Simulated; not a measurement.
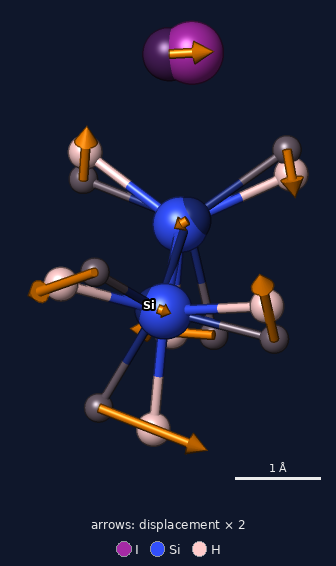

A relaxation of Si2H6I (multiplicity 2) (started from a transition state, displaced along its imaginary mode). The starting structure is drawn faded, the final one solid; orange arrows show the displacements, 2 times their true length. The two geometries are superimposed by the best rigid fit.

A ball-and-stick model, seen from a free direction.

Method: UKS PBE0-D4/def2-TZVP.

The input:
```yaml
crystal:
  periodic: [false, false, false]
  atoms:
    - {symbol: I, position_ang: [-2.047832, -1.577071, -0.053979]}
    - {symbol: Si, position_ang: [-0.310979, 0.762311, -0.904936]}
    - {symbol: Si, position_ang: [0.574901, -0.536238, 0.959158]}
    - {symbol: H, position_ang: [-1.729786, 1.093010, -1.354495]}
    - {symbol: H, position_ang: [0.341423, 2.024676, -0.456754]}
    - {symbol: H, position_ang: [0.414648, 0.176932, -2.056775]}
    - {symbol: H, position_ang: [0.002400, -0.178336, 2.273921]}
    - {symbol: H, position_ang: [0.884379, -1.970197, 0.809299]}
    - {symbol: H, position_ang: [1.870646, 0.204914, 0.784662]}
basis:
  gaussian: {orbitals: def2-TZVP}
magnetization: {spin_polarized: true, initial_magnetization: 1}
hamiltonian: {xc: pbe0, dispersion: d4}
relax: {f_tol: 0.005, max_steps: 200}
```

Command:
```bash
dft run in.yaml --threads 8 --pin off --events-out ev --progress --plain --max-ram 19148MiB
```

Atoms of which element are displaced furthest, and by how much?

Hydrogen: up to 0.71 Å, against 0.28 Å for iodine.

What did the optimiser do to the structure, and how much energy did it gain?

Over 18 geometry steps the energy falls by 5.95 kJ/mol. The largest force component goes from 0.79 to 0.0025 eV/Å. The forces were under the threshold at step 12 (counted from 0), but the run went on from there. H5 moves most after the best rigid fit: 0.71 Å. By element the largest moves are H 0.71 Å, I 0.28 Å, Si 0.10 Å. Some distances before and after: I1–Si3 2.998 → 3.095 Å, I1–Si2 3.035 → 3.095 Å, Si2–H4 1.525 → 1.479 Å, Si2–Si3 2.438 → 2.445 Å. Among the angles between lasting bonds that change: Si3–Si2–H4 132.8° → 115.5°, Si3–Si2–H6 101.9° → 115.5°, Si2–Si3–H9 87.8° → 95.8°. Among other motions, groups turn about Si2–Si3 by about 40°.

Cost: the PBE0-D4/def2-TZVP run behind this (9 atoms in its input) needed 1.8 min of wall time on 8 threads of Intel Xeon at 2.5 GHz. The host was shared, so the time is rough. The program was a development build.
